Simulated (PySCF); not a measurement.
# C$_{2}$H$_{3}$F$_{3}$GaN (Ga(CNMe)F3): what the fields show

Input file:

```
{"job": {"kind": "uv", "xc": "PBE0", "basis": "def2-SVPD", "ip": false, "nstates": 15}, "charge": 0, "multiplicity": 1}
Ga    -0.007772    -0.016588    -2.417789
C      0.037012    -0.014934    -0.307523
N      0.033909    -0.008641     0.847839
C      0.029739     0.001167     2.256382
H     -1.007763    -0.027225     2.616564
H      0.518905     0.917081     2.615015
H      0.572940    -0.878367     2.628105
F      1.704413    -0.022833    -2.796367
F     -0.873154     1.479744    -2.718118
F     -0.883570    -1.506155    -2.719697
```

Run with:

```sh
OMP_NUM_THREADS=1 python probes_run.py task.json out
```

Geometry: PBE0-D3(BJ)/def2-SVP.

Level of theory: PBE0/def2-SVPD, SCF density, gas phase in PySCF 2.14.0.

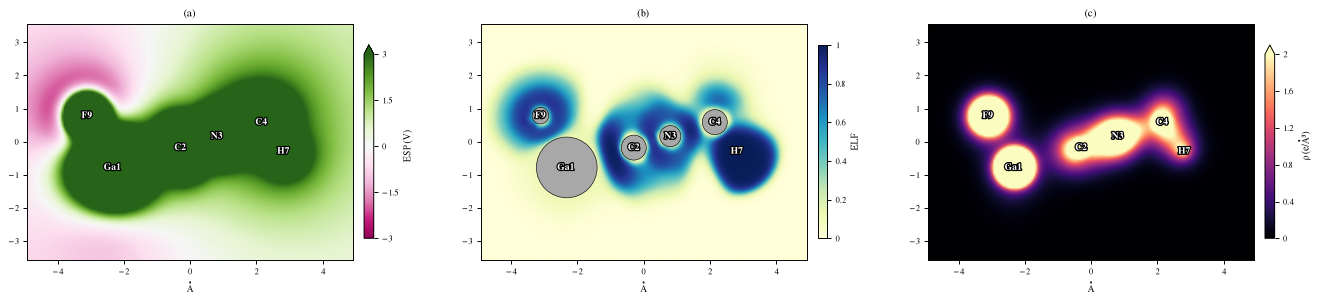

Figure 1. (a) electrostatic potential; (b) electron localisation function; (c) electron density on the plane of atoms N3, C4 and H7. Grey discs cover the atomic cores in the ELF map.

> Interpret the plot.

The section cuts through Ga, C, N, H and F sites. C–N (1.16 Å): ρ is about 3.4 e/Å³ halfway; the ELF peaks at about 0.85 between the atoms: a multiple bond. Ga–F (1.75 Å): ρ at the midpoint is about 0.83 e/Å³; the ELF peaks at about 0.80 in the valence shell of F, 0.5 Å from its nucleus, and is about 0.15 at the midpoint. C–Ga (2.11 Å): ρ at the midpoint is about 0.53 e/Å³; the ELF peaks at about 1 in the valence shell of C, 0.7 Å from its nucleus, and is about 0.45 at the midpoint. C–H (1.10 Å): ρ is about 2 e/Å³ halfway; the ELF climbs to about 1 towards the hydrogen, as it does in any bond to H (a covalent bond by its length). The ELF also peaks beside F9, away from the bonds: lone-pair regions. In this plane, outside the dense part of the molecule, the potential is most negative (−2.0 V) near F9.

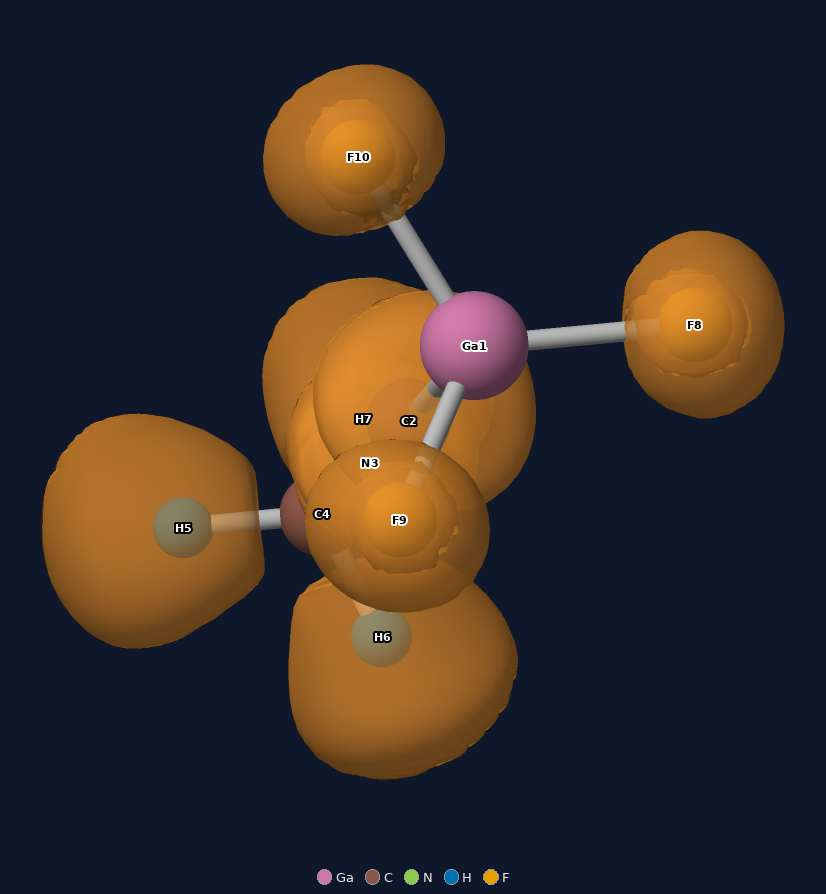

Figure 2. Isosurface of the electron localisation function at 0.8 (orange), seen at an oblique angle. Core shells and regions of very low density are left out.

> Describe the localisation domains.

At this value the surface marks out two regions between bonded C–N atoms (shared pairs), three regions around hydrogen nuclei, one lobe of the valence shell of C pointing towards Ga (polar bonds) and three regions wrapped around F (the valence shell of each).

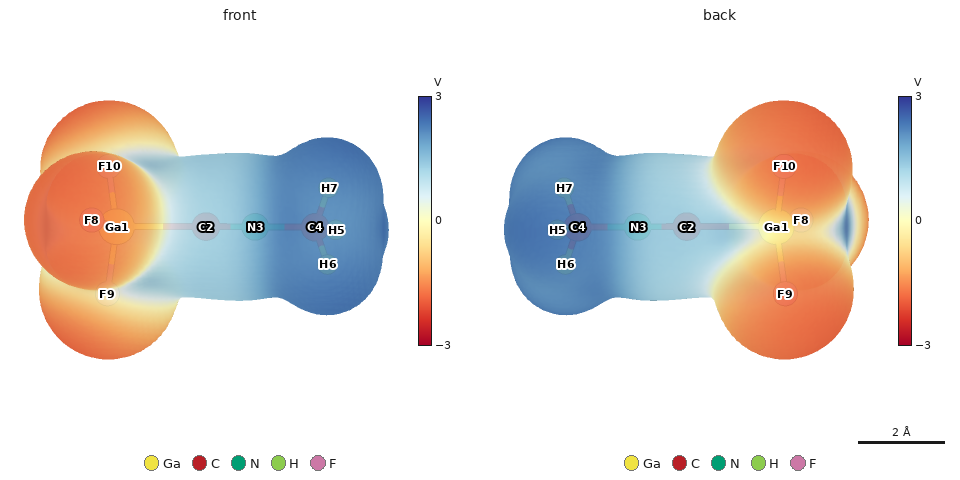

Figure 3. The molecular electrostatic potential painted on the density surface at 0.002 e/bohr³, seen from the front and from behind; red is negative and blue positive.

> Describe the electrostatic potential map.

The most negative region (about −1.8 V, or −42 kcal/mol for a unit charge) lies over F8, F9 and F10, the most positive (about +2.4 V, or +55 kcal/mol for a unit charge) over C4, H5, H6 and H7.

Run time: the TDDFT PBE0/def2-SVPD run behind this (10 atoms in its input) took 28 s of wall time on one thread of Intel Xeon 6975P-C, with a peak memory of 0.87 GiB. The host was shared with other jobs.
